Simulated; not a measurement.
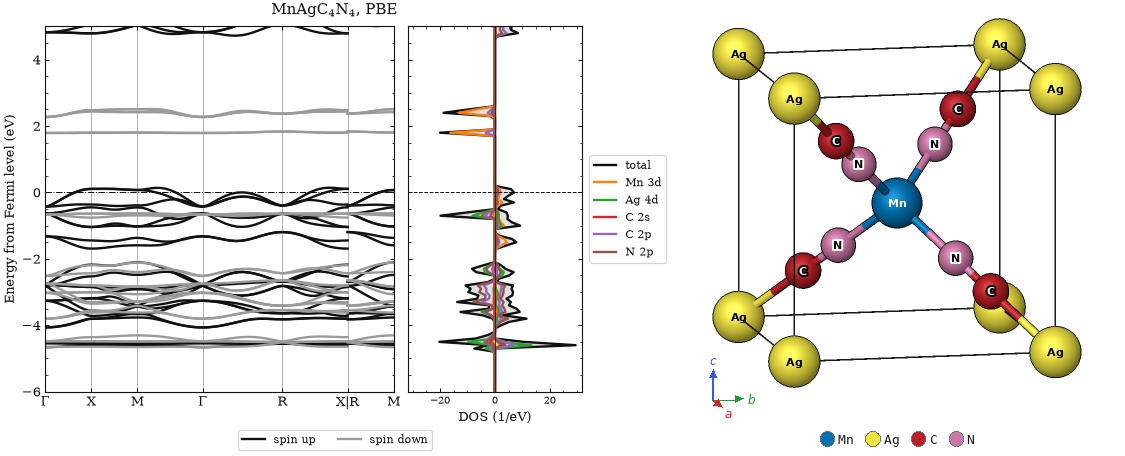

Band structure and density of states of MnAgC₄N₄, space group P-43m (No. 215), 10 atoms in the cell, beside the structure. Level of theory: DFT PBE, scalar-relativistic, plane waves, PAW, spin-polarised, 6×6×6 k mesh, 420 eV cutoff, Gaussian smearing of 0.1 eV. Energies are counted from the Fermi level. The partial curves are projected on Löwdin-orthogonalised atomic shells. Spin-down states are drawn negative.

A half-metal: spin-up bands cross the Fermi level, while the spin-down bands leave a gap of 2.42 eV along the path around it. The cell's moment is 4.0 μB, a whole number as a half-metal requires. At M the nearest levels lie 0.39 eV below and 0.07 eV above the Fermi level. 4 bands within 1.5 eV of the Fermi level are narrower than 0.3 eV along the path; they lie between −1.5 and −0.6 eV and signal localised states. The density of states at the Fermi level isn't well fixed here: it changes fast, and within 0.3 eV it runs from 0 to 7 per eV and cell.

The structure is an invented one, so it need not be a known or stable phase.

The run behind this (10 atoms in its input, 2 SCF iterations) needed 3 min on one thread of AMD EPYC 9R45 (Zen 5), with a peak memory of 1.3 GiB. The command was `dft run input.yaml --threads 1 --pin off --max-ram 2560MiB --backend cpu --events-out ev --progress --plain --runs-dir out`. The host was shared, and the program was a development build.
